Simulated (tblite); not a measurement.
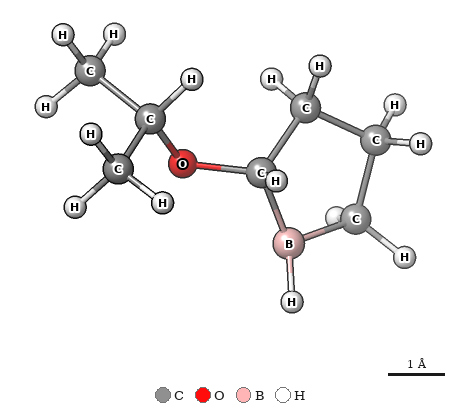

Starting structure of C7H15BO. A ball-and-stick model, seen at a tilt.

All numbers below come from GFN2-xTB geometry optimisation, gas phase in tblite.

```xyz
24

C    -1.4430    2.4280   -0.6074
C    -1.4302    1.0732    0.0753
C    -2.8191    0.4513    0.0994
O    -0.5410    0.2277   -0.6359
C     0.1702   -0.6338    0.2572
B     0.7266   -1.8631   -0.5669
C     2.2859   -1.9632   -0.3238
C     2.5515   -0.9903    0.8286
C     1.4363    0.0495    0.7924
H    -0.4363    2.8705   -0.5971
H    -2.1393    3.1219   -0.0737
H    -1.7925    2.3237   -1.6586
H    -1.1102    1.2503    1.1500
H    -2.8088   -0.5227    0.6205
H    -3.1921    0.3003   -0.9402
H    -3.5411    1.1262    0.6384
H    -0.4583   -1.0308    1.0801
H     0.0888   -2.8593   -0.6084
H     2.8217   -1.6409   -1.2314
H     2.5863   -2.9992   -0.0383
H     3.5416   -0.5126    0.7296
H     2.5033   -1.5403    1.7936
H     1.7424    0.8907    0.1277
H     1.2456    0.4628    1.8050
```

Where does the relaxation end?

Answer. After 148 geometry steps the energy has fallen by 0.600 eV. The largest move after the best rigid fit is that of H18, 1.08 Å. By element the largest moves are H 1.08 Å, C 0.28 Å, B 0.20 Å, O 0.13 Å. Among the contacts that change: C3–H16 1.126 → 1.087 Å, C2–H13 1.135 → 1.101 Å, C1–H11 1.119 → 1.087 Å, C1–H12 1.113 → 1.086 Å. Among the angles between lasting bonds that change: C7–B6–H18 118.9° → 127.7°, O4–C5–B6 108.5° → 116.2°, C5–B6–H18 118.9° → 126.2°. The run took 2 s on 1 thread of Arm Neoverse N1, on a shared host.

History of the run:

```json
{"step": "0", "E − E(0), eV": "0.0000"}
{"step": "1", "E − E(0), eV": "-0.2173"}
{"step": "2", "E − E(0), eV": "-0.3267"}
{"step": "3", "E − E(0), eV": "-0.3669"}
{"step": "4", "E − E(0), eV": "-0.4030"}
{"step": "5", "E − E(0), eV": "-0.4225"}
{"step": "6", "E − E(0), eV": "-0.4426"}
{"step": "7", "E − E(0), eV": "-0.4558"}
{"step": "8", "E − E(0), eV": "-0.4694"}
{"step": "9", "E − E(0), eV": "-0.4825"}
{"step": "10", "E − E(0), eV": "-0.4940"}
{"step": "17", "E − E(0), eV": "-0.5347"}
{"step": "25", "E − E(0), eV": "-0.5508"}
{"step": "32", "E − E(0), eV": "-0.5621"}
{"step": "39", "E − E(0), eV": "-0.5679"}
{"step": "46", "E − E(0), eV": "-0.5728"}
{"step": "54", "E − E(0), eV": "-0.5809"}
{"step": "61", "E − E(0), eV": "-0.5848"}
{"step": "68", "E − E(0), eV": "-0.5867"}
{"step": "75", "E − E(0), eV": "-0.5886"}
{"step": "83", "E − E(0), eV": "-0.5902"}
{"step": "90", "E − E(0), eV": "-0.5914"}
{"step": "97", "E − E(0), eV": "-0.5923"}
{"step": "104", "E − E(0), eV": "-0.5928"}
{"step": "112", "E − E(0), eV": "-0.5940"}
{"step": "119", "E − E(0), eV": "-0.5966"}
{"step": "126", "E − E(0), eV": "-0.5974"}
{"step": "133", "E − E(0), eV": "-0.5982"}
{"step": "141", "E − E(0), eV": "-0.5998"}
{"step": "148", "E − E(0), eV": "-0.6004"}
```

The structure at the end:

```xyz
24

C    -1.6503    2.4383   -0.7218
C    -1.4095    1.1678    0.0881
C    -2.7296    0.4396    0.3591
O    -0.5237    0.3544   -0.6663
C     0.2613   -0.5625    0.0723
B     0.8270   -1.8098   -0.7322
C     2.2723   -2.0665   -0.1765
C     2.4214   -1.1254    1.0318
C     1.5151    0.0664    0.7287
H    -0.7110    2.9598   -0.8850
H    -2.3381    3.0966   -0.1978
H    -2.0704    2.1752   -1.6885
H    -0.9421    1.4355    1.0488
H    -2.5577   -0.4840    0.9088
H    -3.2084    0.1915   -0.5849
H    -3.3949    1.0712    0.9421
H    -0.3473   -0.9980    0.8883
H     0.2719   -2.3969   -1.5703
H     2.9778   -1.7623   -0.9564
H     2.5346   -3.0952    0.0718
H     3.4539   -0.8209    1.2050
H     2.0634   -1.6313    1.9312
H     1.9859    0.7268   -0.0018
H     1.2866    0.6497    1.6217
```

The end point in the same view:

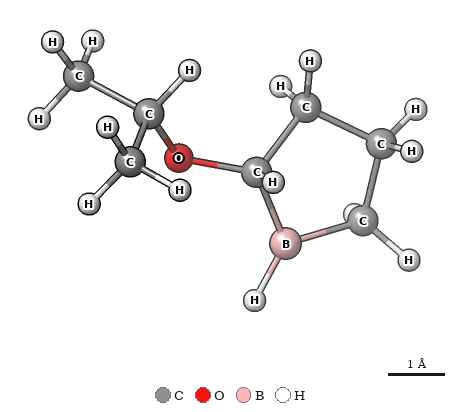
